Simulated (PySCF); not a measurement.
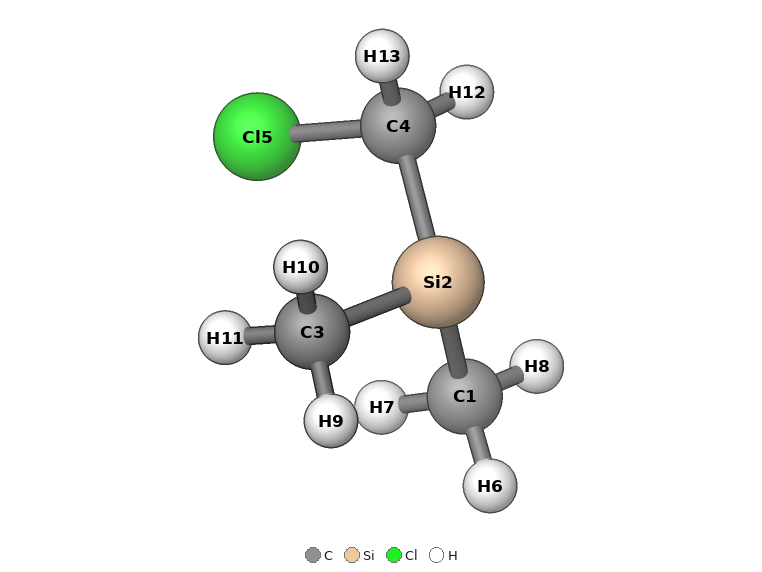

The species is neutral and a spin doublet. The geometry was computed by an optimisation with GFN2-xTB. No frequency run is at hand to confirm it as a minimum. Level of theory: UKS B3LYP, pcH-1 on C Cl H Si, non-relativistic (PySCF 2.14.0). Fermi-contact and spin-dipolar terms alone, no spin-orbit part.

**Which nucleus has the largest dipolar (anisotropic) hyperfine coupling?**

29Si at Si2: principal values −164.8, 82.4, 82.4 MHz.

List the isotropic and dipolar parts for the nuclei with the largest dipolar parts, one of each equivalent set. Atoms whose distances differ by more than 0.02 Å in this geometry are listed apart.

```tsv
atom	isotope	a_iso (MHz)	dipolar part (MHz)
Si2	29Si	−454.1	−164.8, 82.4, 82.4
Cl5	35Cl	17.5	−11.7, −10.2, 21.9
C1	13C	31.7	−4.3, −4.1, 8.4
H10	1H	1.9	−4.3, −2.5, 6.9
H8	1H	1.2	−4.3, −2.5, 6.8
H6	1H	0.5	−4.3, −2.4, 6.7
H9	1H	−0.3	−4.2, −2.4, 6.6
H13	1H	−2.0	−4.2, −2.2, 6.3
```

The geometry is semi-empirical. Around Si such bond lengths and angles can be off by a tenth of an ångström or more and by several degrees, and values that hang on the shape move with them.

Run time: the PySCF run behind this (13 atoms in its input) needed 42 s (wall time) on one thread of Arm Neoverse V2, with a peak memory of 0.76 GiB. The host was shared, so the time is rough.
